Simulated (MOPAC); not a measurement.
# CH3F2Y (SMILES [CH3][Y]([F])[F]) at PM6-DH2

What is the adiabatic ionisation energy of CH3F2Y at PM6-DH2? 

The results are computed with MOPAC 23.2.5.

## (1) Starting point

CH3F2Y has 7 atoms, charge 0, and is taken as a singlet. As SMILES, `[CH3][Y]([F])[F]`. All atoms were displaced at random from a relaxed shape. The run starts from this shape.

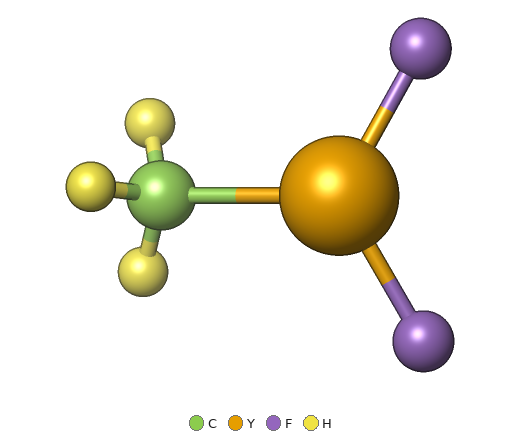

Viewed from a chosen angle; carbon green, yttrium amber, fluorine purple, hydrogen yellow.

## (2) A geometry optimisation at PM6-DH2

run.mop reads:

```
BONDS CYCLES=300 MULLIK GNORM=0.05 DISP EF PM6-DH2 AUX(PRECISION=6) T=10M THREADS=1
CH3F2Y charge 0

C     -0.377394     0.976073    -0.234911
Y      0.649019    -1.121599     0.033293
F      2.003734    -1.224763     1.498432
F     -0.516145    -2.684031    -0.389256
H     -1.484920     0.909540    -0.262666
H     -0.133932     1.701256     0.556828
H     -0.111363     1.467450    -1.189319
```

The run is started by

```console
$ mopac run.mop
```

run.out:

```text
MOPAC v23.2.5
PM6-DH2 CALCULATION RESULTS

 *  PM6-DH2    - CORRECT DISPERSION AND HYDROGEN BOND TERMS USING PM6-DH2
 *  EF         - USE EF ROUTINE FOR MINIMUM SEARCH
 *  THREADS=1  - MULTI-THREADING NOT USED
 *  CYCLES=    - DO A MAXIMUM OF 300 STEPS
 *  GNORM      - EXIT WHEN GRADIENT NORM DROPS BELOW 0.050
 *  AUX        - OUTPUT AUXILIARY INFORMATION
 *  DISP       - PRINT DISPERSION AND HYDROGEN BOND ENERGIES
 *  BONDS      - FINAL BOND-ORDER MATRIX TO BE PRINTED
 *  MULLIK     - THE MULLIKEN ANALYSIS TO BE PERFORMED
BONDS CYCLES=300 MULLIK GNORM=0.05 DISP EF PM6-DH2 AUX(PRECISION=6) T=10M THREADS=1
 CH3F2Y charge 0

   ATOM   CHEMICAL          X               Y               Z
  NUMBER   SYMBOL      (ANGSTROMS)     (ANGSTROMS)     (ANGSTROMS)

     1       C         -0.37739400  *   0.97607300  *  -0.23491100  *
     2       Y          0.64901900  *  -1.12159900  *   0.03329300  *
     3       F          2.00373400  *  -1.22476300  *   1.49843200  *
     4       F         -0.51614500  *  -2.68403100  *  -0.38925600  *
     5       H         -1.48492000  *   0.90954000  *  -0.26266600  *
     6       H         -0.13393200  *   1.70125600  *   0.55682800  *
     7       H         -0.11136300  *   1.46745000  *  -1.18931900  *

          CARTESIAN COORDINATES

    NO.       ATOM           X           Y           Z

     1         C         -0.3774      0.9761     -0.2349
     2         Y          0.6490     -1.1216      0.0333
     3         F          2.0037     -1.2248      1.4984
     4         F         -0.5161     -2.6840     -0.3893
     5         H         -1.4849      0.9095     -0.2627
     6         H         -0.1339      1.7013      0.5568
     7         H         -0.1114      1.4674     -1.1893

           Empirical Formula: C H3 Y F2  =     7 atoms

      MOLECULAR POINT GROUP   :   C1

      RHF CALCULATION, NO. OF DOUBLY OCCUPIED LEVELS = 12

          Geometry optimization using EF

          *********************************************
          *                                           *
          *                 WARNING                   *
          *                                           *
          *********************************************

          Dispersion parameters missing for Yttrium

          *********************************************
          *                                           *
          *              END OF WARNING               *
          *                                           *
          *********************************************

          DIAGONAL MATRIX USED AS START HESSIAN

 CYCLE:     1 TIME:   0.008 TIME LEFT: 10.00M  GRAD.:   105.203 HEAT: -211.0839
 CYCLE:     2 TIME:   0.000 TIME LEFT: 10.00M  GRAD.:    61.992 HEAT: -216.4060
 CYCLE:     3 TIME:   0.000 TIME LEFT: 10.00M  GRAD.:    55.828 HEAT: -219.4271
 CYCLE:     4 TIME:   0.000 TIME LEFT: 10.00M  GRAD.:    54.345 HEAT: -222.1276
 CYCLE:     5 TIME:   0.008 TIME LEFT: 10.00M  GRAD.:    58.945 HEAT: -222.7853
 CYCLE:     6 TIME:   0.000 TIME LEFT: 10.00M  GRAD.:    19.395 HEAT: -224.5937
 CYCLE:     7 TIME:   0.000 TIME LEFT: 10.00M  GRAD.:    17.312 HEAT: -224.9293
 CYCLE:     8 TIME:   0.000 TIME LEFT: 10.00M  GRAD.:    12.819 HEAT: -225.0984
 CYCLE:     9 TIME:   0.000 TIME LEFT: 10.00M  GRAD.:     4.806 HEAT: -225.2439
 CYCLE:    10 TIME:   0.008 TIME LEFT: 10.00M  GRAD.:     3.607 HEAT: -225.3009
 CYCLE:    11 TIME:   0.000 TIME LEFT: 10.00M  GRAD.:     3.037 HEAT: -225.3350
 CYCLE:    12 TIME:   0.000 TIME LEFT: 10.00M  GRAD.:     3.163 HEAT: -225.3536
 CYCLE:    13 TIME:   0.000 TIME LEFT: 10.00M  GRAD.:     4.177 HEAT: -225.3968
 CYCLE:    14 TIME:   0.000 TIME LEFT: 10.00M  GRAD.:     3.082 HEAT: -225.4186
 CYCLE:    15 TIME:   0.008 TIME LEFT: 10.00M  GRAD.:     2.342 HEAT: -225.4388
 CYCLE:    16 TIME:   0.000 TIME LEFT: 10.00M  GRAD.:     1.382 HEAT: -225.4455
 CYCLE:    17 TIME:   0.000 TIME LEFT: 10.00M  GRAD.:     1.059 HEAT: -225.4495
 CYCLE:    18 TIME:   0.000 TIME LEFT: 10.00M  GRAD.:     1.254 HEAT: -225.4576
 CYCLE:    19 TIME:   0.008 TIME LEFT: 10.00M  GRAD.:     1.565 HEAT: -225.4637
 CYCLE:    20 TIME:   0.000 TIME LEFT: 10.00M  GRAD.:     2.554 HEAT: -225.4753
 CYCLE:    21 TIME:   0.000 TIME LEFT: 10.00M  GRAD.:     2.619 HEAT: -225.4857
 CYCLE:    22 TIME:   0.008 TIME LEFT: 10.00M  GRAD.:    10.271 HEAT: -225.6080
 CYCLE:    23 TIME:   0.000 TIME LEFT: 10.00M  GRAD.:     6.902 HEAT: -225.6612
 CYCLE:    24 TIME:   0.008 TIME LEFT: 10.00M  GRAD.:     8.272 HEAT: -225.6985
 CYCLE:    25 TIME:   0.000 TIME LEFT: 10.00M  GRAD.:     6.061 HEAT: -225.7422
 CYCLE:    26 TIME:   0.000 TIME LEFT: 10.00M  GRAD.:     5.356 HEAT: -225.8040
 CYCLE:    27 TIME:   0.000 TIME LEFT: 10.00M  GRAD.:     8.973 HEAT: -225.8586
 CYCLE:    28 TIME:   0.008 TIME LEFT: 10.00M  GRAD.:     8.023 HEAT: -225.8735
 CYCLE:    29 TIME:   0.000 TIME LEFT: 10.00M  GRAD.:     2.628 HEAT: -225.9279
 CYCLE:    30 TIME:   0.000 TIME LEFT: 10.00M  GRAD.:     2.348 HEAT: -225.9460
 CYCLE:    31 TIME:   0.000 TIME LEFT: 10.00M  GRAD.:     0.854 HEAT: -225.9507
 CYCLE:    32 TIME:   0.008 TIME LEFT: 10.00M  GRAD.:     0.339 HEAT: -225.9515
 CYCLE:    33 TIME:   0.000 TIME LEFT: 10.00M  GRAD.:     0.300 HEAT: -225.9517
 CYCLE:    34 TIME:   0.000 TIME LEFT: 10.00M  GRAD.:     0.202 HEAT: -225.9518
 CYCLE:    35 TIME:   0.000 TIME LEFT: 10.00M  GRAD.:     0.222 HEAT: -225.9519
 CYCLE:    36 TIME:   0.000 TIME LEFT: 10.00M  GRAD.:     0.322 HEAT: -225.9521
 CYCLE:    37 TIME:   0.008 TIME LEFT: 10.00M  GRAD.:     0.351 HEAT: -225.9525
 CYCLE:    38 TIME:   0.000 TIME LEFT: 10.00M  GRAD.:     0.163 HEAT: -225.9526
 CYCLE:    39 TIME:   0.000 TIME LEFT: 10.00M  GRAD.:     0.118 HEAT: -225.9527
 CYCLE:    40 TIME:   0.000 TIME LEFT: 10.00M  GRAD.:     0.112 HEAT: -225.9527
 CYCLE:    41 TIME:   0.008 TIME LEFT: 10.00M  GRAD.:     0.103 HEAT: -225.9527
 CYCLE:    42 TIME:   0.000 TIME LEFT: 10.00M  GRAD.:     0.125 HEAT: -225.9527
 CYCLE:    43 TIME:   0.000 TIME LEFT: 10.00M  GRAD.:     0.108 HEAT: -225.9528
 CYCLE:    44 TIME:   0.000 TIME LEFT: 10.00M  GRAD.:     0.131 HEAT: -225.9526
 CYCLE:    45 TIME:   0.000 TIME LEFT: 10.00M  GRAD.:     0.087 HEAT: -225.9529
 CYCLE:    46 TIME:   0.008 TIME LEFT: 10.00M  GRAD.:     0.085 HEAT: -225.9529
 CYCLE:    47 TIME:   0.000 TIME LEFT: 10.00M  GRAD.:     0.079 HEAT: -225.9530
 CYCLE:    48 TIME:   0.000 TIME LEFT: 10.00M  GRAD.:     0.133 HEAT: -225.9527
 CYCLE:    49 TIME:   0.000 TIME LEFT: 10.00M  GRAD.:     0.030 HEAT: -225.9531

     GRADIENT =  0.03041 IS LESS THAN CUTOFF =  0.05000

 -------------------------------------------------------------------------------
 BONDS CYCLES=300 MULLIK GNORM=0.05 DISP EF PM6-DH2 AUX(PRECISION=6) T=10M THREADS=1
 CH3F2Y charge 0

     GEOMETRY OPTIMISED USING EIGENVECTOR FOLLOWING (EF).
     SCF FIELD WAS ACHIEVED

                              PM6-DH2 CALCULATION

          FINAL HEAT OF FORMATION =       -225.95306 KCAL/MOL =    -945.38759 KJ/MOL

          TOTAL ENERGY            =     -26454.42676 KCAL/MOL = ELECTRONIC ENERGY + CORE-CORE REPULSION
          ENERGY OF ATOMS         =      26228.76646 KCAL/MOL
                              SUM =       -225.66030 KCAL/MOL
          DISPERSION ENERGY       =         -0.29276 KCAL/MOL
                              SUM =       -225.95306 KCAL/MOL = FINAL HEAT OF FORMATION

          TOTAL ENERGY            =      -1147.17252 EV
          ELECTRONIC ENERGY       =      -2175.23689 EV
          CORE-CORE REPULSION     =       1028.06437 EV
          COSMO AREA              =        153.89 SQUARE ANGSTROMS
          COSMO VOLUME            =        174.21 CUBIC ANGSTROMS

          GRADIENT NORM           =          0.03041          =       0.01149 PER ATOM
          IONIZATION POTENTIAL    =          9.537984 EV
          HOMO LUMO ENERGIES (EV) =         -9.538 -0.734
          NO. OF FILLED LEVELS    =         12
          MOLECULAR WEIGHT        =        141.9374         POINT GROUP:  C1

          MOLECULAR DIMENSIONS (Angstroms)

            Atom       Atom       Distance
            H     7    F     3     4.44111
            H     6    F     4     3.80564
            H     5    H     7     1.41711

          SCF CALCULATIONS        =         57

          WALL-CLOCK TIME         =      0.102 SECONDS
          COMPUTATION TIME        =      0.100 SECONDS

   ATOM   CHEMICAL          X               Y               Z
  NUMBER   SYMBOL      (ANGSTROMS)     (ANGSTROMS)     (ANGSTROMS)

     1       C         -0.20301084  *   0.84747830  *  -0.37786303  *
     2       Y          0.48672135  *  -0.98349583  *   0.13504620  *
     3       F          2.07673914  *  -1.23532638  *   1.41672585  *
     4       F         -0.46897856  *  -2.71558347  *  -0.43086838  *
     5       H         -1.28153698  *   0.47440790  *  -0.34819960  *
     6       H          0.10629127  *   1.27538449  *   0.63405575  *
     7       H         -0.15439655  *   1.65816253  *  -1.10779428  *

                             CARTESIAN COORDINATES

   1    C       -0.203010844     0.847478300    -0.377863028
   2    Y        0.486721347    -0.983495830     0.135046200
   3    F        2.076739135    -1.235326380     1.416725847
   4    F       -0.468978561    -2.715583470    -0.430868384
   5    H       -1.281536984     0.474407905    -0.348199595
   6    H        0.106291269     1.275384489     0.634055750
   7    H       -0.154396554     1.658162529    -1.107794277

           Empirical Formula: C H3 Y F2  =     7 atoms

      MOLECULAR POINT GROUP   :   C1

                  EIGENVALUES
 -36.59412 -35.87473 -23.93144 -13.88522 -13.29462 -13.12601 -13.00963 -12.68906
 -12.66659 -12.53691 -12.24761  -9.53798  -0.73355   1.47163   2.62461   2.78008
   3.27694   3.68934   3.88572   5.72807   5.75212   6.00808   6.67325   7.63284

              NET ATOMIC CHARGES AND DIPOLE CONTRIBUTIONS

  ATOM NO.   TYPE          CHARGE      No. of ELECS.   s-Pop       p-Pop       d-Pop
    1          C          -0.793250        4.7933     1.09200     3.70125
    2          Y           1.395155        1.6048     0.01353     0.66677     0.92455
    3          F          -0.567395        7.5674     1.94160     5.62580
    4          F          -0.567258        7.5673     1.94158     5.62568
    5          H           0.185091        0.8149     0.81491
    6          H           0.185234        0.8148     0.81477
    7          H           0.162423        0.8376     0.83758
 DIPOLE           X         Y         Z       TOTAL
 POINT-CHG.    -1.512     3.796    -0.952     4.196
 HYBRID        -0.086    -0.384     0.435     0.586
 SUM           -1.599     3.412    -0.518     3.804

          ATOMIC ORBITAL ELECTRON POPULATIONS

     Atom    s        px        py        pz      x^2-y^2     xz        z^2       yz        xy
    1  C   1.09200   1.22511   1.35568   1.12046
    2  Y   0.01353   0.18601   0.29800   0.18275   0.23679   0.17244   0.12788   0.20607   0.18137
    3  F   1.94160   1.85154   1.91083   1.86343
    4  F   1.94158   1.88410   1.84932   1.89226
    5  H   0.81491
    6  H   0.81477
    7  H   0.83758

          BONDING CONTRIBUTION OF EACH M.O.

  0.2817  0.2183  2.1907  1.8709  1.9739  0.5164  0.7573  0.4320  0.4243  0.5617
  0.4054  1.2566 -0.0216 -0.4859 -0.6308 -0.5902 -0.4406 -0.5191 -0.5506 -0.9656
 -1.6481 -1.7178 -1.6347 -1.6840

            (VALENCIES)   BOND ORDERS

     1  C     (3.614)     2  Y 0.968     7  H 0.952     6  H 0.842     5  H 0.842

     2  Y     (2.787)     1  C 0.968     4  F 0.780     3  F 0.780     5  H 0.120     6  H 0.120     7  H 0.018

     3  F     (0.792)     2  Y 0.780

     4  F     (0.792)     2  Y 0.780

     5  H     (0.966)     1  C 0.842     2  Y 0.120

     6  H     (0.966)     1  C 0.842     2  Y 0.120

     7  H     (0.974)     1  C 0.952     2  Y 0.018

           MULLIKEN POPULATION ANALYSIS

        MULLIKEN POPULATIONS AND CHARGES

      NO.  ATOM   POPULATION      CHARGE
        1    C     5.054227     -1.054227
        2    Y     1.292094      1.707906
        3    F     7.598635     -0.598635
        4    F     7.598511     -0.598511
        5    H     0.824650      0.175350
        6    H     0.824239      0.175761
        7    H     0.807644      0.192356

          Chemical-Potential Equalization

          Energy                    =                  NaN   kcal/mol
          Pot(1)                    =                  NaN   eV
          Dipole correction(1)      =                  NaN   au

 *                    *
 * JOB ENDED NORMALLY *
 *                    *

 TOTAL JOB TIME:             0.10 SECONDS

 == MOPAC DONE ==
```

Wall time 0.12 s (1 thread of Arm Neoverse V1, shared host).

The path in brief:

| step | energy from the first frame kept (eV) | largest force (eV/Å) |
| --- | --- | --- |
| 0 | 0.0000 | 3.7869 |
| 2 | -0.3618 | 1.7289 |
| 4 | -0.5074 | 1.5513 |
| 6 | -0.6004 | 0.4479 |
| 8 | -0.6140 | 0.1080 |
| 10 | -0.6180 | 0.0726 |
| 12 | -0.6207 | 0.0900 |
| 14 | -0.6225 | 0.0523 |
| 16 | -0.6230 | 0.0267 |
| 18 | -0.6236 | 0.0431 |
| 20 | -0.6245 | 0.0720 |
| 22 | -0.6321 | 0.1421 |
| 24 | -0.6356 | 0.1243 |
| 26 | -0.6407 | 0.2624 |
| 28 | -0.6437 | 0.0730 |
| 30 | -0.6447 | 0.0201 |
| 32 | -0.6447 | 0.0065 |
| 34 | -0.6447 | 0.0058 |
| 36 | -0.6448 | 0.0082 |
| 38 | -0.6448 | 0.0029 |
| 40 | -0.6448 | 0.0023 |
| 42 | -0.6448 | 0.0025 |
| 44 | -0.6448 | 0.0019 |
| 46 | -0.6448 | 0.0018 |
| 48 | -0.6448 | 0.0009 |

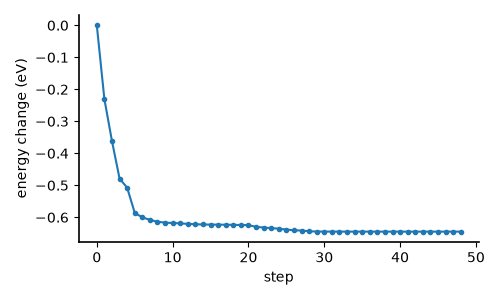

Energy along the run.

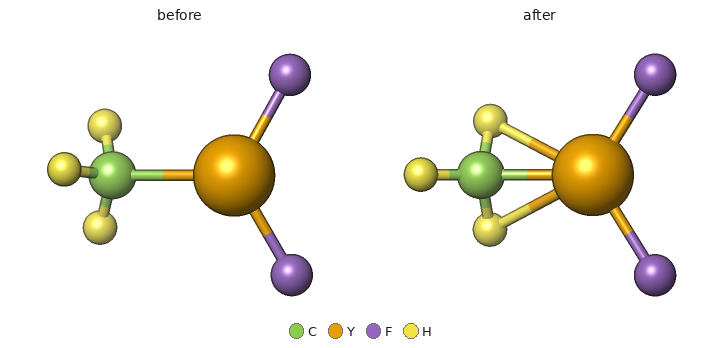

Before and after, at one scale.

After the run. Bond lengths: C1–Y2 2.023 Å, Y2–F3 2.058 Å, Y2–F4 2.058 Å, C1–H5 1.142 Å, Y2–H5 2.342 Å, C1–H6 1.141 Å, Y2–H6 2.344 Å, C1–H7 1.092 Å. Some angles: C1–Y2–F3 122.2°, C1–Y2–F4 122.3°, F3–Y2–F4 115.3°, C1–H5–Y2 59.7°, C1–H6–Y2 59.6°, C1–Y2–H5 29.2°, C1–Y2–H6 29.1°, F3–Y2–H5 142.0°, F3–Y2–H6 96.4°, F4–Y2–H5 96.7°.

## (3) The doublet cation: a geometry optimisation at PM6-DH2

input.mop reads:

```
PM6-DH2 DISP CYCLES=300 GNORM=0.05 CHARGE=1 THREADS=1 AUX(PRECISION=6)
CH3F2Y, PM6-DH2

C     -0.203011 +1     0.847478 +1    -0.377863 +1
Y      0.486721 +1    -0.983496 +1     0.135046 +1
F      2.076739 +1    -1.235326 +1     1.416726 +1
F     -0.468979 +1    -2.715583 +1    -0.430868 +1
H     -1.281537 +1     0.474408 +1    -0.348200 +1
H      0.106291 +1     1.275384 +1     0.634056 +1
H     -0.154397 +1     1.658163 +1    -1.107794 +1
```

The run is started by

```console
$ mopac input.mop
```

input.out, shortened:

```text
MOPAC v23.2.5
PM6-DH2 CALCULATION RESULTS
[...]
 *  GNORM      - EXIT WHEN GRADIENT NORM DROPS BELOW 0.050
[...]
           Empirical Formula: C H3 Y F2  =     7 atoms
      MOLECULAR POINT GROUP   :   C1
[...]
          *                 WARNING                   *
          *                                           *
[...]
          *              END OF WARNING               *
          *                                           *
[...]
 CYCLE:     1 TIME:   0.008 TIME LEFT:  2.00D  GRAD.:   129.152 HEAT: -16.11414
[...]
 CYCLE:    61 TIME:   0.000 TIME LEFT:  2.00D  GRAD.:     0.049 HEAT: -35.86866
[...]
     SCF FIELD WAS ACHIEVED
[...]
                              SUM =        -35.86866 KCAL/MOL = FINAL HEAT OF FORMATION
          TOTAL ENERGY            =      -1138.93032 EV
          ELECTRONIC ENERGY       =      -2171.97193 EV
          CORE-CORE REPULSION     =       1033.04161 EV
          COSMO AREA              =        155.34 SQUARE ANGSTROMS
          COSMO VOLUME            =        176.62 CUBIC ANGSTROMS
          GRADIENT NORM           =          0.04949          =       0.01871 PER ATOM
          IONIZATION POTENTIAL    =         16.980783 EV
          ALPHA SOMO LUMO (EV)    =        -16.981 -5.308
          BETA  SOMO LUMO (EV)    =        -17.124 -6.939
          NO. OF ALPHA ELECTRONS  =         12
          NO. OF BETA  ELECTRONS  =         11
          MOLECULAR WEIGHT        =        141.9374         POINT GROUP:  C1
[...]
              NET ATOMIC CHARGES AND DIPOLE CONTRIBUTIONS
  ATOM NO.   TYPE          CHARGE      No. of ELECS.   s-Pop       p-Pop       d-Pop
    1          C          -0.356593        4.3566     1.14080     3.21579
    2          Y           1.645553        1.3544     0.01171     0.51042     0.83231
    3          F          -0.502816        7.5028     1.93713     5.56568
    4          F          -0.503848        7.5038     1.93714     5.56671
    5          H           0.241377        0.7586     0.75862
    6          H           0.242572        0.7574     0.75743
    7          H           0.233755        0.7662     0.76625
 DIPOLE           X         Y         Z       TOTAL
 POINT-CHG.    -2.254     5.466    -1.227     6.039
 HYBRID         0.165    -0.388     0.092     0.431
 SUM           -2.089     5.078    -1.136     5.607
[...]
                    (S**2)  =    0.753011
[...]
 * JOB ENDED NORMALLY *
[...]
```

It took 0.18 s on 1 thread of Arm Neoverse V1, shared host.

Steps, from the record of the run:

| step | energy from the first frame kept (eV) | largest force (eV/Å) |
| --- | --- | --- |
| 0 | 0.0000 | 3.6607 |
| 3 | -0.6741 | 0.6760 |
| 6 | -0.7373 | 0.2951 |
| 9 | -0.7896 | 0.2904 |
| 12 | -0.8209 | 0.1638 |
| 15 | -0.8339 | 0.1586 |
| 18 | -0.8359 | 0.0409 |
| 21 | -0.8366 | 0.0422 |
| 24 | -0.8369 | 0.0176 |
| 27 | -0.8384 | 0.0687 |
| 30 | -0.8420 | 0.1081 |
| 33 | -0.8465 | 0.0759 |
| 36 | -0.8493 | 0.0749 |
| 39 | -0.8525 | 0.0562 |
| 42 | -0.8533 | 0.0556 |
| 45 | -0.8546 | 0.0977 |
| 48 | -0.8559 | 0.0204 |
| 51 | -0.8562 | 0.0136 |
| 54 | -0.8563 | 0.0199 |
| 57 | -0.8566 | 0.0055 |
| 60 | -0.8566 | 0.0011 |

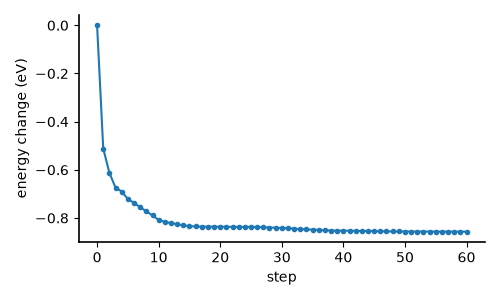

Energy along the run.

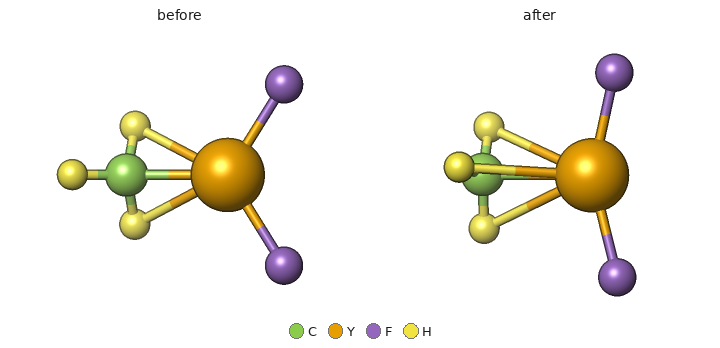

Before and after, at one scale.

After the run. Bond lengths: C1–Y2 2.220 Å, Y2–F3 2.021 Å, Y2–F4 2.022 Å, C1–H5 1.124 Å, C1–H6 1.124 Å, C1–H7 1.124 Å. Angles: C1–Y2–F3 104.9°, C1–Y2–F4 102.9°, F3–Y2–F4 152.1°, Y2–C1–H5 95.3°, Y2–C1–H6 95.5°, Y2–C1–H7 94.7°, H5–C1–H6 120.5°, H5–C1–H7 118.1°, H6–C1–H7 118.9°.

## (4) Summary of results

At PM6-DH2:

```
                                                               quantity            value
                                run 1, PM6-DH2: total energy at the end     -42.15781 Eh
                                          run 1, PM6-DH2: dipole moment           3.80 D
                                            run 1, PM6-DH2: HOMO energy         -9.54 eV
                                            run 1, PM6-DH2: LUMO energy         -0.73 eV
                                          run 1, PM6-DH2: HOMO–LUMO gap          8.80 eV
                                      run 1, PM6-DH2: dispersion energy     -1.22 kJ/mol
                                      run 1, PM6-DH2: heat of formation  -226.0 kcal/mol
                                doublet cation: total energy at the end     -41.85492 Eh
                             doublet cation: HOMO energy (over α and β)        -16.98 eV
                             doublet cation: LUMO energy (over α and β)         -6.94 eV
                                      doublet cation: dispersion energy     -1.16 kJ/mol
                                      doublet cation: heat of formation   -35.9 kcal/mol
                                                   doublet cation: ⟨S²⟩            0.753
adiabatic ionisation energy (to the doublet cation, no zero-point term)         8.243 eV
```

In words: The adiabatic ionisation energy (to the doublet cation, no zero-point term) is 8.24 eV (795 kJ/mol). The optimisation (run 1, PM6-DH2) took 48 steps and changed the energy by -0.645 eV. The optimisation (doublet cation) took 60 steps and changed the energy by -0.857 eV.
